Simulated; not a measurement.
# BiN: response at fixed volumes

This session takes BiN and sets out to find the volume at zero pressure and compute its response at set volumes.

Program: an electronic-structure code. Level of theory: DFT PBE, scalar-relativistic, plane waves, PAW. These are calculated values, not measurements.

### 1 The system as given

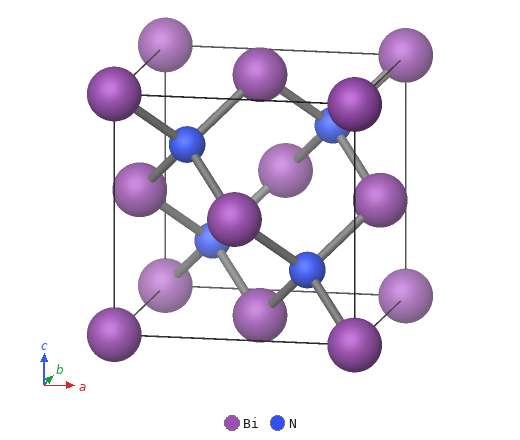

The starting structure, seen slightly off an axis (bismuth purple, nitrogen blue). Atoms on the faces are drawn again on the opposite ones. The cell drawn here is the conventional one.

As a file:

```
Bi N
1.0
     0.00000    2.71689    2.71689
     2.71689    0.00000    2.71689
     2.71689    2.71689    0.00000
Bi N
1 1
Cartesian
  0.0000 0.0000 0.0000
  1.3584 1.3584 1.3584
```

This is a trial structure built by rule; it need not be a known or stable form of this composition.

This is a trial structure, the zincblende prototype, and another one may lie lower.

### 2 Coarse point 1 of the search for the rest volume

input.yaml

```yaml
crystal:
  lattice:
    - [0.0, 2.7168948968, 2.7168948968]
    - [2.7168948968, 0.0, 2.7168948968]
    - [2.7168948968, 2.7168948968, 0.0]
  atoms:
    - { symbol: Bi, position: [0.0, 0.0, 0.0] }
    - { symbol: "N", position: [0.25, 0.25, 0.25] }
basis:
  ecutwfc: 420
kpoints:
  mp_grid: { grid: [6, 6, 6] }
hamiltonian:
  xc: pbe
scf:
  occupations: { method: gaussian, width: 0.05 }
output:
  forces: true
  stress: true
  eigenvalues: true
```

Command:

```bash
$ dft run input.yaml --threads 1 --pin off --max-ram 1228MiB --backend cpu --events-out ev --progress --plain --runs-dir out
```

The program printed:

```text
[... 31 lines left out ...]
SCF 1 converged in 6 iterations: F = -12778.792510 eV  dr2 = 7.23e-9
SCF converged after 6 iterations
Free energy (F): -12778.792510 eV
Harris-Foulkes:  -12778.792510 eV  (|F-HF|=4.87e-9)
Internal energy: -12778.791262 eV  (E = F + TS)
E sigma→0 (E₀):  -12778.791886 eV
Entropy (-TS):   -0.001248 eV (-0.624 meV/atom)
Fermi energy:    10.745955 eV
--- Per-component energies (eV) ---
  E_band       = -86.270713
  E_kinetic    = 429.396599
  E_local      = -1676.442705  (includes V_loc(G=0)·N_el)
  E_nonlocal   = 609.202896
  E_hartree    = 538.365576
  E_xc         = -211.739727
  E_vxc        = -220.870835  (∫ρ·V_xc dr)
  E_paw        = -10789.441304  (= ΣΔE_a)
  E_vpaw       = -304.288780  (= ΣTr[D̂ρ^β])
  E_aug_tail   = -0.000313  (compensation charges beyond the density's cutoff)
  E_ewald      = -1678.132284
  E_smearing   = -0.001248  (= −TS)
  E_closure    = -0.000000  (closes the sum)
  Σ components = -12778.792510   (vs F -12778.792510, Δ=0.00e0)
--- Forces (eV/Å), atoms counted from 1 ---
  atom   1  Bi    -0.00000000     0.00000000     0.00000000
  atom   2  N      0.00000000    -0.00000000     0.00000000
  max |Σ_I F_I| component: 4.07e-16 eV/Å
--- Stress (GPa, compression-positive) ---
        6.346679       0.000000      -0.000000
        0.000000       6.346679       0.000000
       -0.000000       0.000000       6.346679
  P = ⅓ Tr σ = 6.3467 GPa (63.467 kbar)
--- Band table (eV; the first three rows and the last of 16) ---
  k-point 0: bands = ["-12.5265", "-12.5265", "-12.5265", "-12.4597", "-12.4597", "-5.7662", "3.5769", "8.3338", "8.3338", "8.3338", "13.6878", "13.6878", "13.6878", "17.0714"]
  k-point 1: bands = ["-12.5353", "-12.5165", "-12.5165", "-12.4584", "-12.4584", "-5.4486", "2.8447", "8.0805", "8.0805", "8.2516", "12.8549", "13.9886", "13.9886", "18.6573"]
  k-point 2: bands = ["-12.5538", "-12.5071", "-12.5071", "-12.4446", "-12.4446", "-4.6236", "1.2363", "7.6518", "7.6518", "7.8075", "13.0858", "14.3484", "14.3484", "18.3200"]
  k-point 15: bands = ["-12.5896", "-12.4869", "-12.4705", "-12.4405", "-12.4348", "-3.1736", "-0.3474", "5.6409", "5.8169", "10.7698", "11.2767", "14.3478", "16.0965", "17.2395"]
```

Run time: 2 s. Hardware: 1 thread of Arm Neoverse N1, shared host; peak memory 0.29 GiB.

### 3 Seeking zero pressure, try 2

Edit input.yaml of step 2 so:

```diff
@@ -2,5 +2,5 @@
   lattice:
-    - [0.0, 2.7168948968, 2.7168948968]
-    - [2.7168948968, 0.0, 2.7168948968]
-    - [2.7168948968, 2.7168948968, 0.0]
+    - [0.0, 2.7639723821, 2.7639723821]
+    - [2.7639723821, 0.0, 2.7639723821]
+    - [2.7639723821, 2.7639723821, 0.0]
   atoms:
```

Command:

```bash
$ dft run input.yaml --threads 1 --pin off --max-ram 1228MiB --backend cpu --events-out ev --progress --plain --runs-dir out
```

The program printed:

```text
[... 31 lines left out ...]
SCF 1 converged in 6 iterations: F = -12778.840814 eV  dr2 = 1.48e-8
SCF converged after 6 iterations
Free energy (F): -12778.840814 eV
Harris-Foulkes:  -12778.840814 eV  (|F-HF|=1.20e-8)
Internal energy: -12778.839566 eV  (E = F + TS)
E sigma→0 (E₀):  -12778.840190 eV
Entropy (-TS):   -0.001248 eV (-0.624 meV/atom)
Fermi energy:    9.891578 eV
--- Per-component energies (eV) ---
  E_band       = -100.180043
  E_kinetic    = 427.357433
  E_local      = -1718.034983  (includes V_loc(G=0)·N_el)
  E_nonlocal   = 608.847063
  E_hartree    = 552.845798
  E_xc         = -211.039557
  E_vxc        = -219.913860  (∫ρ·V_xc dr)
  E_paw        = -10789.265526  (= ΣΔE_a)
  E_vpaw       = -304.128873  (= ΣTr[D̂ρ^β])
  E_aug_tail   = -0.000373  (compensation charges beyond the density's cutoff)
  E_ewald      = -1649.549420
  E_smearing   = -0.001248  (= −TS)
  E_closure    = -0.000000  (closes the sum)
  Σ components = -12778.840814   (vs F -12778.840814, Δ=0.00e0)
--- Forces (eV/Å), atoms counted from 1 ---
  atom   1  Bi    -0.00000000     0.00000000     0.00000000
  atom   2  N      0.00000000    -0.00000000     0.00000000
  max |Σ_I F_I| component: 2.59e-16 eV/Å
--- Stress (GPa, compression-positive) ---
        1.189431       0.000000      -0.000000
        0.000000       1.189431       0.000000
       -0.000000       0.000000       1.189431
  P = ⅓ Tr σ = 1.1894 GPa (11.894 kbar)
--- Band table (eV; the first three rows and the last of 16) ---
  k-point 0: bands = ["-13.2873", "-13.2873", "-13.2873", "-13.2365", "-13.2365", "-6.1198", "2.5834", "7.6869", "7.6869", "7.6869", "12.7435", "12.7435", "12.7435", "16.0267"]
  k-point 1: bands = ["-13.2938", "-13.2792", "-13.2792", "-13.2352", "-13.2352", "-5.8241", "1.9341", "7.4472", "7.4472", "7.5630", "11.9781", "13.0316", "13.0316", "17.6128"]
  k-point 2: bands = ["-13.3074", "-13.2724", "-13.2724", "-13.2231", "-13.2231", "-5.0624", "0.4930", "7.0404", "7.0404", "7.0610", "12.2276", "13.3897", "13.3897", "17.4404"]
  k-point 15: bands = ["-13.3360", "-13.2576", "-13.2418", "-13.2201", "-13.2132", "-3.7300", "-1.0057", "5.1456", "5.3092", "9.9154", "10.4899", "13.3812", "15.1253", "16.3067"]
```

It took 2.1 s on 1 thread of Arm Neoverse N1, shared host; peak memory 0.3 GiB.

### 4 Seeking zero pressure, try 3

Edit input.yaml of step 3 so:

```diff
@@ -2,5 +2,5 @@
   lattice:
-    - [0.0, 2.7639723821, 2.7639723821]
-    - [2.7639723821, 0.0, 2.7639723821]
-    - [2.7639723821, 2.7639723821, 0.0]
+    - [0.0, 2.7767134189, 2.7767134189]
+    - [2.7767134189, 0.0, 2.7767134189]
+    - [2.7767134189, 2.7767134189, 0.0]
   atoms:
```

Command:

```bash
$ dft run input.yaml --threads 1 --pin off --max-ram 1228MiB --backend cpu --events-out ev --progress --plain --runs-dir out
```

The program printed:

```text
[... 31 lines left out ...]
SCF 1 converged in 6 iterations: F = -12778.843084 eV  dr2 = 1.68e-8
SCF converged after 6 iterations
Free energy (F): -12778.843084 eV
Harris-Foulkes:  -12778.843084 eV  (|F-HF|=1.32e-8)
Internal energy: -12778.841836 eV  (E = F + TS)
E sigma→0 (E₀):  -12778.842460 eV
Entropy (-TS):   -0.001248 eV (-0.624 meV/atom)
Fermi energy:    9.670924 eV
--- Per-component energies (eV) ---
  E_band       = -103.811429
  E_kinetic    = 426.835950
  E_local      = -1729.103336  (includes V_loc(G=0)·N_el)
  E_nonlocal   = 608.761933
  E_hartree    = 556.723243
  E_xc         = -210.854968
  E_vxc        = -219.661917  (∫ρ·V_xc dr)
  E_paw        = -10789.223887  (= ΣΔE_a)
  E_vpaw       = -304.091824  (= ΣTr[D̂ρ^β])
  E_aug_tail   = -0.000361  (compensation charges beyond the density's cutoff)
  E_ewald      = -1641.980411
  E_smearing   = -0.001248  (= −TS)
  E_closure    = 0.000000  (closes the sum)
  Σ components = -12778.843084   (vs F -12778.843084, Δ=0.00e0)
--- Forces (eV/Å), atoms counted from 1 ---
  atom   1  Bi    -0.00000000     0.00000000     0.00000000
  atom   2  N      0.00000000    -0.00000000    -0.00000000
  max |Σ_I F_I| component: 2.96e-16 eV/Å
--- Stress (GPa, compression-positive) ---
       -0.014429       0.000000       0.000000
        0.000000      -0.014429       0.000000
        0.000000       0.000000      -0.014429
  P = ⅓ Tr σ = -0.0144 GPa (-0.144 kbar)
--- Band table (eV; the first three rows and the last of 16) ---
  k-point 0: bands = ["-13.4867", "-13.4867", "-13.4867", "-13.4396", "-13.4396", "-6.2125", "2.3240", "7.5196", "7.5196", "7.5196", "12.4978", "12.4978", "12.4978", "15.7575"]
  k-point 1: bands = ["-13.4927", "-13.4791", "-13.4791", "-13.4383", "-13.4383", "-5.9226", "1.6951", "7.2828", "7.2828", "7.3854", "11.7500", "12.7825", "12.7825", "17.3394"]
  k-point 2: bands = ["-13.5052", "-13.4728", "-13.4728", "-13.4267", "-13.4267", "-5.1771", "0.2964", "6.8700", "6.8817", "6.8817", "12.0034", "13.1400", "13.1400", "17.2108"]
  k-point 15: bands = ["-13.5320", "-13.4593", "-13.4436", "-13.4240", "-13.4167", "-3.8745", "-1.1786", "5.0169", "5.1774", "9.6948", "10.2845", "13.1304", "14.8658", "16.0709"]
```

It took 2.1 s on 1 thread of Arm Neoverse N1, shared host; peak memory 0.3 GiB.

Symmetry fixes shape and atoms, so only the volume is sought, on a coarse mesh:

| try | volume (Å³/atom) | pressure (GPa) |
| --- | --- | --- |
| 1 | 20.055 | 6.35 |
| 2 | 21.115 | 1.19 |
| 3 | 21.409 | -0.01 |

### 5 Single point at 0.970 V0

input.yaml

```yaml
crystal:
  lattice:
    - [0.0, 2.7487, 2.7487]
    - [2.7487, 0.0, 2.7487]
    - [2.7487, 2.7487, 0.0]
  atoms:
    - { symbol: Bi, position: [0.0, 0.0, 0.0] }
    - { symbol: "N", position: [0.25, 0.25, 0.25] }
basis:
  ecutwfc: 420
kpoints:
  mp_grid: { grid: [14, 14, 14] }
hamiltonian:
  xc: pbe
scf:
  occupations: { method: fermi_dirac, width: 0.15 }
output:
  forces: true
  stress: true
  eigenvalues: true
  write_density: true
  write_potential: true
  elf: true
  volumetric_format: npy
```

Command:

```bash
$ dft run input.yaml --threads 1 --pin off --max-ram 1228MiB --backend cpu --events-out ev --progress --plain --runs-dir out
```

The program printed:

```text
Warning: RAYON_NUM_THREADS=1 ignored (pool sized by the plan → 1); use --threads N
Engine: dft, aarch64-unknown-linux-gnu
Pseudopotentials: kind: paw
Pseudopotential: Bi, paw, valence charge 15, recommended cutoff 420 eV (normal), Bi.paw
Pseudopotential: N, paw, valence charge 5, recommended cutoff 420 eV (normal), N.paw
Functional definition: PBE
  parameter kappa = 0.804
  parameter beta = 0.06672455060314922
  exchange = pbe_x(kappa = kappa, mu = beta*pi^2/3)
  correlation = pbe_c(beta = beta)
Crystal: 2 atoms, lattice volume = 41.535 Å³
Basis set: ecut = 420 eV, 869 PW (Γ), exchange–correlation on 54×54×54 points (8 copies of the dense FFT grid, shifted against one another)
Bands: 14, of which v1, the nominal top of the filled ones, is band 10 counted from 1 (9 counted from 0)
Symmetry: 24 space group operations
Space group: F-43m (ITA 216), of the structure as read, at distance tolerance 3.5e-5 Å
k-points: 104 of 2744 (time reversal used)
Non-local potential: Bi, projectors of the file, l = 0: 2, l = 1: 2, l = 2: 2, l = 3: 2
Non-local potential: N, projectors of the file, l = 0: 2, l = 1: 2, l = 2: 1
PAW form: soft (Blöchl's): semilocal exchange-correlation on the pseudo side does not see the compensation charge
PAW one-centre angular grid: Bi, 590 points (default); XC on 64 Gauss nodes
PAW one-centre angular grid: N, 110 points (default); XC on 64 Gauss nodes
Initial density: superposition of atomic densities (neutral atoms: chi_scale 0, normalization atom), corrected by the library's trained network
Initial wavefunctions: pseudopotential atomic-orbital guess
Functional: x = pbe(κ = 0.804, μ = 0.2195149727645171), c = pbe(β = 0.06672455060314922)
SCF iter   1: F=—  HF=-12778.853056 eV  |F-HF|=—  |Δ(HF+E_count)|=         —  Δρ=5.12e-3  dr2=1.68e-2  ethr=1.77e-3  ⟨swp⟩=5.0  Hψ=7253  notcnv=0
preconditioner: auto → Kerker (q_TF=auto, 2.415 Å⁻¹)  [metal: Δε(μ)=0.038 eV  Ē_g=19.105 eV  σ=0.150 eV  W_gap=0.06  n_scr=14 (ndim 8)  ℏωp=25.8 eV  f_vac=0.019  D(μ)=0.71/eV (n_scr^D=0)]
SCF iter   2: F=—  HF=-12778.849783 eV  |F-HF|=—  |Δ(HF+E_count)|=   3.27e-3  Δρ=2.42e-3  dr2=1.67e-3  ethr=8.42e-5  ⟨swp⟩=2.0  Hψ=2583  notcnv=0
SCF iter   3: F=—  HF=-12778.849683 eV  |F-HF|=—  |Δ(HF+E_count)|=   9.94e-5  Δρ=9.11e-4  dr2=2.22e-4  ethr=8.33e-6  ⟨swp⟩=2.0  Hψ=1684  notcnv=0
SCF iter   4: F=—  HF=-12778.849909 eV  |F-HF|=—  |Δ(HF+E_count)|=   2.26e-4  Δρ=2.93e-4  dr2=5.14e-5  ethr=1.11e-6  ⟨swp⟩=2.2  Hψ=2162  notcnv=0
SCF iter   5: F=—  HF=-12778.849910 eV  |F-HF|=—  |Δ(HF+E_count)|=   1.06e-6  Δρ=6.44e-5  dr2=3.19e-6  ethr=2.57e-7  ⟨swp⟩=2.8  Hψ=2378  notcnv=0
SCF iter   6: F=—  HF=-12778.849914 eV  |F-HF|=—  |Δ(HF+E_count)|=   4.59e-6  Δρ=6.89e-5  dr2=2.93e-6  ethr=1.59e-8  ⟨swp⟩=2.0  Hψ=2003  notcnv=0
SCF iter   7: F=—  HF=-12778.849914 eV  |F-HF|=—  |Δ(HF+E_count)|=   1.87e-7  Δρ=2.87e-5  dr2=5.20e-7  ethr=1.47e-8  ⟨swp⟩=1.2  Hψ=1492  notcnv=0
SCF iter   8: F=-12778.849914 eV  HF=-12778.849914 eV  |F-HF|=9.17e-9  |Δ(HF+E_count)|=   7.74e-8  Δρ=4.34e-6  dr2=1.23e-8  ethr=5.00e-10  ⟨swp⟩=10.4  Hψ=10617  notcnv=0
SCF 1 converged in 8 iterations: F = -12778.849914 eV  dr2 = 1.23e-8
  Residual-converged pass: ⟨swp⟩=1.0  Hψ=1876  notcnv=0  max |occ|·‖R‖ = 7.1e-9 eV (tolerance 1.0e-8 eV)  dr2=1.23e-8  dr2_onsite=7.97e-10  max |Δocc| = 6.3e-10
SCF converged after 8 iterations
Free energy (F): -12778.849914 eV
Harris-Foulkes:  -12778.849914 eV  (|F-HF|=9.17e-9)
Internal energy: -12778.796919 eV  (E = F + TS)
E sigma→0 (E₀):  -12778.823417 eV
Entropy (-TS):   -0.052995 eV (-26.498 meV/atom)
Fermi energy:    10.057965 eV
--- Per-component energies (eV) ---
  E_band       = -95.852399
  E_kinetic    = 427.959890
  E_local      = -1704.512061  (includes V_loc(G=0)·N_el)
  E_nonlocal   = 608.994439
  E_hartree    = 548.051208
  E_xc         = -211.191272
  E_vxc        = -220.133603  (∫ρ·V_xc dr)
  E_paw        = -10789.384090  (= ΣΔE_a)
  E_vpaw       = -304.263221  (= ΣTr[D̂ρ^β])
  E_aug_tail   = -0.000354  (compensation charges beyond the density's cutoff)
  E_ewald      = -1658.714680
  E_smearing   = -0.052995  (= −TS)
  E_closure    = 0.000000  (closes the sum)
  Σ components = -12778.849914   (vs F -12778.849914, Δ=0.00e0)
--- Forces (eV/Å), atoms counted from 1 ---
  atom   1  Bi    -0.00000000     0.00000000    -0.00000000
  atom   2  N      0.00000000    -0.00000000     0.00000000
  max |Σ_I F_I| component: 1.85e-16 eV/Å
--- Stress (GPa, compression-positive) ---
        2.655241      -0.000000      -0.000000
        0.000000       2.655241       0.000000
       -0.000000       0.000000       2.655241
  P = ⅓ Tr σ = 2.6552 GPa (26.552 kbar)
--- Band table (eV; the first three rows and the last of 104) ---
  k-point 0: bands = ["-13.0510", "-13.0510", "-13.0510", "-12.9957", "-12.9957", "-6.0141", "2.8932", "7.8823", "7.8823", "7.8823", "13.0410", "13.0410", "13.0410", "16.3544"]
  k-point 1: bands = ["-13.0524", "-13.0490", "-13.0490", "-12.9957", "-12.9957", "-5.9574", "2.7615", "7.8317", "7.8317", "7.8743", "12.7587", "13.1049", "13.1049", "16.8534"]
  k-point 2: bands = ["-13.0563", "-13.0442", "-13.0442", "-12.9950", "-12.9950", "-5.7903", "2.3877", "7.6967", "7.6967", "7.8141", "12.3404", "13.2679", "13.2679", "17.7457"]
  k-point 103: bands = ["-13.0934", "-13.0150", "-13.0135", "-12.9816", "-12.9717", "-3.5551", "-0.7905", "5.1865", "5.3805", "10.3032", "11.5115", "12.8431", "15.4154", "16.8400"]
```

Run time: 16 s. Hardware: 1 thread of Arm Neoverse N1, shared host; peak memory 0.36 GiB.

Axes a, b and c in the maps are those of this run's conventional cell (a, b, c = 5.497, 5.497, 5.497 Å).

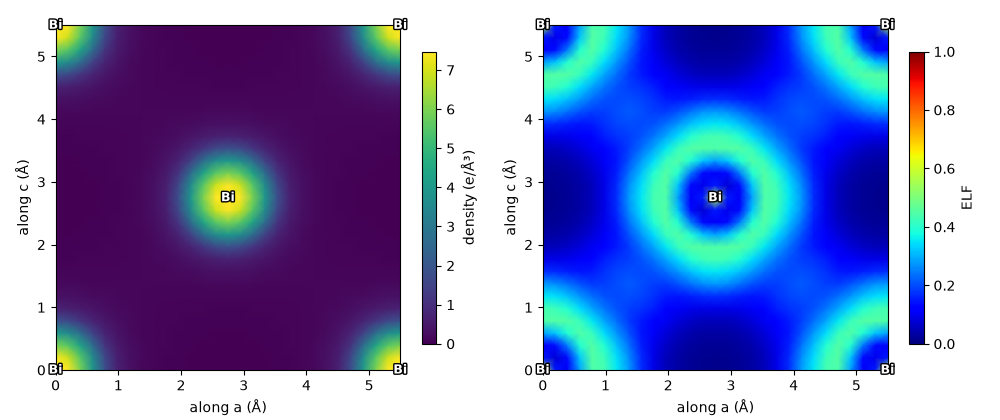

Density (left) and ELF (right) in a lattice plane of the grid's cell (edges 5.50 and 5.50 Å, at 0.000 of the third edge), which holds Bi. Only atoms in the plane are labelled. Both are smooth fields of the valence electrons: close to the nuclei they are not physical.

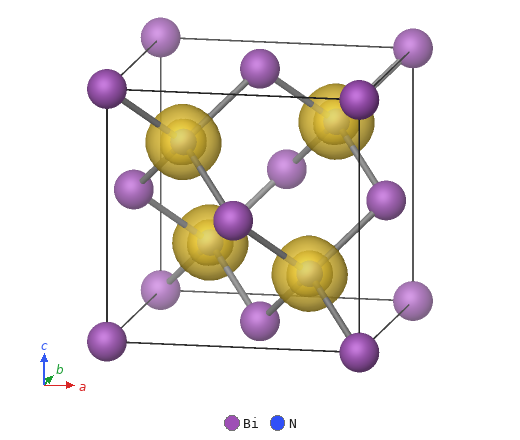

Surface of ELF = 0.77, drawn in one cell.

Maxima of ELF outside the ion cores: 0.83 in the shell around N, 0.7 Å from N.

(Continued in part 2 of 2.)
